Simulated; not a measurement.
## CClInN: single-point calculation

The run: single-point calculation of CClInN, multiplicity 2. Method and program: BLYP/def2-SVP, UKS, core potentials def2-SVP.

The geometry was optimised with r2SCAN/def2-SVP.

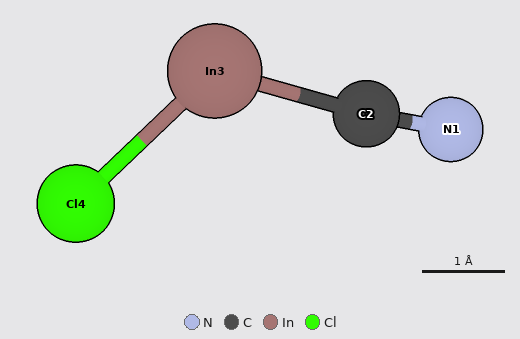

**Figure 1.** The structure as given in the input (ball-and-stick view, seen at a tilt; atoms are numbered from 1 in the order of the input). Sticks mark near contacts. Bond lengths as drawn: Cl–In 2.37 Å, C–In 2.18 Å and C–N 1.17 Å.

Summary:

| quantity | value |
| --- | --- |
| outcome | converged |
| total energy | −742.916129 hartree |
| basis functions | 72 |
| ⟨S²⟩ | 0.751 |
| SCF solution under orbital rotations | stable |
| hardware | 1 thread of Intel Xeon @ 2.50GHz (Skylake/Cascade Lake), 128 GiB of memory available, shared host |
| wall time | 2.9 s |
| peak memory | 0.14 GiB |

Input:
```yaml
basis:
  gaussian:
    orbitals: def2-SVP
crystal:
  periodic: [false, false, false]
  atoms:
    - {symbol: "N", position_ang: [-1.396377, 1.486029, 1.645405]}
    - {symbol: C, position_ang: [-0.772344, 0.826828, 0.909983]}
    - {symbol: In, position_ang: [0.343284, -0.549841, -0.353703]}
    - {symbol: Cl, position_ang: [1.441037, 0.444183, -2.203485]}
magnetization:
  spin_polarized: true
  initial_magnetization: 1
hamiltonian:
  xc: {name: BLYP}
```

Command:
```bash
dft run molecule.yaml --threads 1 --pin off --max-ram 3480MiB --events-out events.jsonl --progress --plain --runs-dir runs
```

Log:
```
Functional definition: BLYP
  name "BLYP"
  parameter beta = 0.0042
  parameter a = 0.04918
  parameter b = 0.132
  parameter c = 0.2533
  parameter d = 0.349
  exchange = b88_x(beta = beta)
  correlation = lyp_c(a = a, b = b, c = c, d = d)
841 factors; their error is unknown
mean field evaluation 1: about -20208.9199 eV, gradient 3.5e1 eV
mean field evaluation 2: about -20079.2740 eV, gradient 1.2e2 eV
mean field evaluation 4: about -20214.0292 eV, gradient 1.9e1 eV
mean field evaluation 8: about -20215.8121 eV, gradient 1.4e-1 eV
mean field evaluation 16: about -20215.7774 eV, gradient 4.0e-4 eV
mean field -20215.77742945 eV, -742.9161177862 hartree, gradient 2.8e-5 eV, S^2 0.751474; 0 other end points of the search recorded, 0 dependent functions left out
reference -20215.77772519 eV, -742.9161286544 hartree; 26, 25 occupied and 46, 47 virtual orbitals, 841 factors
Total energy: -20215.77772519 eV, -742.9161286544 hartree
```
